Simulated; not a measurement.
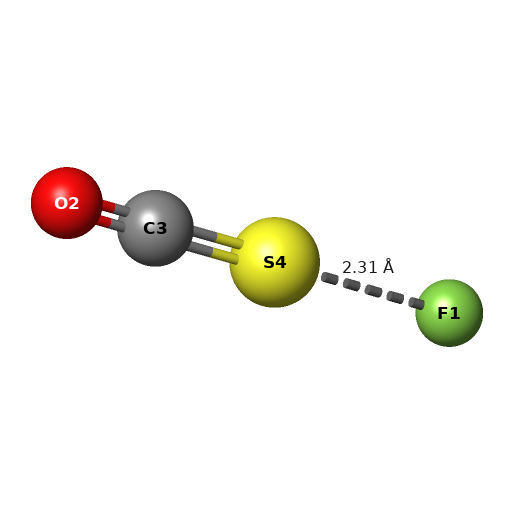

Two molecules or ions; the broken line marks their closest contact (measured against van der Waals radii). State: charge −1, singlet. Geometry: a pair of rigid molecules at a changed separation. Program: an electronic-structure code.

### Which two species are they?

F and COS (`O=C=S.[F-]`).

Give the counterpoise-corrected interaction energy (kJ/mol, monomers kept as in the pair) with RHF-CCSD(T) (frozen core)/def2-TZVPPD; ωB97M-V/def2-TZVPPD.

```csv
level,interaction energy (kJ/mol)
RHF-CCSD(T) (frozen core)/def2-TZVPPD,−72.8
ωB97M-V/def2-TZVPPD,−82.1
```

Cost: 6 timed runs behind this took 4.1 to 36 s of wall time each (median 7.8 s), on 2 threads of Arm Neoverse V1. The hosts were shared with other jobs. The program was a development build.
